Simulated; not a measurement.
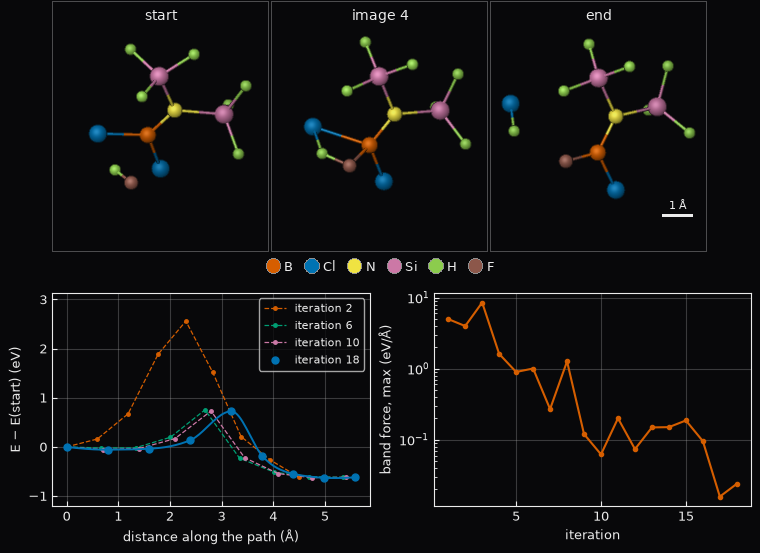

A search for the minimum-energy path of BSi$_{2}$NH$_{7}$Cl$_{2}$F, made up of BSi₂NH₆Cl₂ and HF by the nudged elastic band. Images are numbered from 0 (start) to 8 (end). The plot follows the band through its iterations. A ball-and-stick model, seen at a tilt.

Computed with RKS PBE0-D4/def2-SVP. Set-up: 7 movable images; climbing image.

> How did the profile develop, and is the result final?

The run is converged, with reservations. The band converged in 18 iterations. The largest component of the band force went from 5 to 0.024 eV/Å. The climbing image converged on the top of the path. The largest force component is 0.27 eV/Å at the start and 0.24 eV/Å at the end; unless such forces sit on atoms held in place, that end is no minimum, and the barrier measured from it can be far off. The first iteration put the highest image at 4.21 eV. The highest point, image 4, lies 0.72 eV above the start and 1.34 eV above the end; the end is at −0.62 eV relative to the start. Image 7 lies below both ends, at −0.63 eV, so an end isn't at the bottom of its valley.

Limits of the set-up: the start holds two separate molecules, 2.3 Å apart at their closest, whose relative position is a soft coordinate.

Run time: the run behind this (14 atoms in its input) took 10 min of wall time on 4 threads of AMD EPYC 7R13. The command was `dft run in.yaml --threads 4 --pin off --events-out ev --progress --plain --max-ram 46080MiB --backend cpu`. The host was shared, so the time is rough. The program was a development build.
